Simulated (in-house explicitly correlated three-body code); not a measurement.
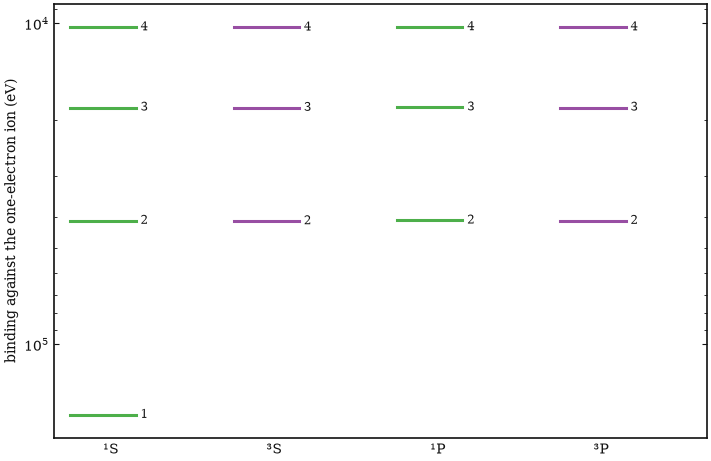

Two electrons around a point charge Z = 111 (Rg¹⁰⁹⁺). Computed variationally in 260 exponentially correlated functions with an in-house code, non-relativistic, converged to about 10⁻⁸ of the energy. The plot shows the bound S and P states that converged, by term and principal number n, on a logarithmic scale of binding.

Describe the level scheme.

Answer. The ground state is bound by 165.8 keV. The n = 2 states drawn run, from the deepest, 2 ³S (41.34 keV), 2 ³P (41.23 keV), 2 ¹S (41.21 keV), 2 ¹P (41.13 keV). Exchange puts 2 ³S below 2 ¹S by 130.8 eV and 2 ³P below 2 ¹P by 100.8 eV. Quantum defects n − (Z − 1)/√(2 E(binding)): 2 ³S 0.004, 2 ³P 0.002, 2 ¹S 0.001, 2 ¹P −0.001.

Timing: the calculation behind this needed 34 s of wall time on one thread of Arm Neoverse V2. The host was shared, so the time is rough.
